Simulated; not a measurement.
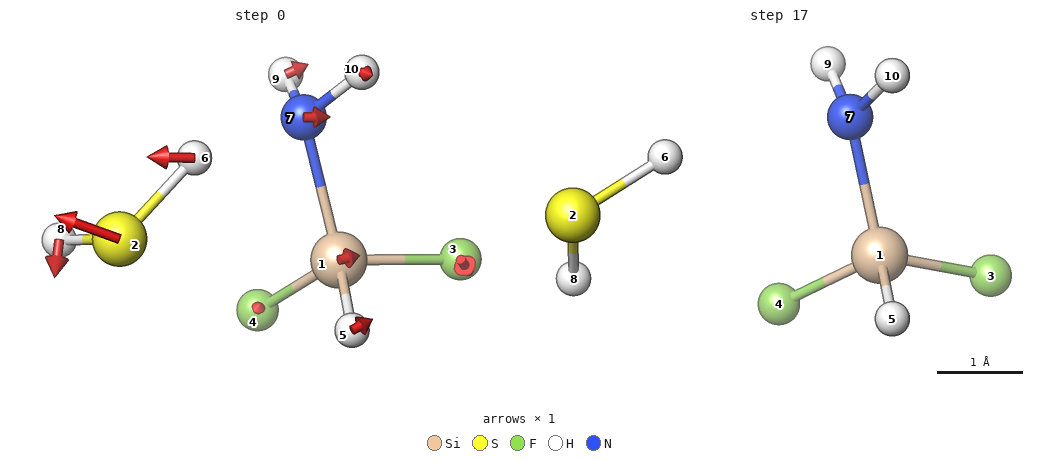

The structure of SiNH$_{5}$SF$_{2}$ (started from a transition state, displaced along its imaginary mode) before (left) and after (right) a relaxation, at one scale. The red arrows give the displacements, at their true length.

Style: ball-and-stick. Shown at a tilt.

Method: RKS PBE0-D4/def2-TZVP.

The input:
```yaml
crystal:
  periodic: [false, false, false]
  atoms:
    - {symbol: Si, position_ang: [-0.806195, -0.006710, -0.646771]}
    - {symbol: S, position_ang: [0.676215, 1.547617, 1.394984]}
    - {symbol: F, position_ang: [-1.598249, -0.970630, -1.623127]}
    - {symbol: F, position_ang: [0.050642, 0.914594, -1.619238]}
    - {symbol: H, position_ang: [-1.851474, 0.681693, 0.147227]}
    - {symbol: H, position_ang: [0.694066, 0.211282, 1.100923]}
    - {symbol: N, position_ang: [0.282876, -1.035863, 0.259685]}
    - {symbol: H, position_ang: [1.658198, 1.865599, 0.542228]}
    - {symbol: H, position_ang: [1.053171, -1.396495, -0.293698]}
    - {symbol: H, position_ang: [-0.159151, -1.811086, 0.737888]}
basis:
  gaussian: {orbitals: def2-TZVP}
hamiltonian: {xc: pbe0, dispersion: d4}
relax: {f_tol: 0.005, max_steps: 200}
```

Launched with:
```bash
dft run in.yaml --threads 8 --pin off --events-out ev --progress --plain --max-ram 19148MiB
```

Question: Summarise the run.

Answer: S2 moves most after the best rigid fit: 0.83 Å. By element the largest moves are S 0.83 Å, H 0.59 Å, F 0.40 Å, N 0.33 Å, Si 0.29 Å. Near-neighbour distances that change, for instance: Si1–S2 2.963 → 4.010 Å, H6–N7 1.560 → 2.429 Å, Si1–N7 1.751 → 1.693 Å, S2–H6 1.368 → 1.346 Å. Among the angles between lasting bonds that change: F3–Si1–N7 105.8° → 114.5°, Si1–N7–H9 113.5° → 120.9°, H5–Si1–N7 115.7° → 110.8°. The energy falls by 0.635 eV in 14 accepted moves (17 points after the start). The largest force component goes from 1.6 to 0.0044 eV/Å. The line search rejected the trial steps at points 5, 9, 11 of the run, counted from 0. The run took 20 s on 8 threads of Intel Xeon 6975P-C, with other jobs on the host.
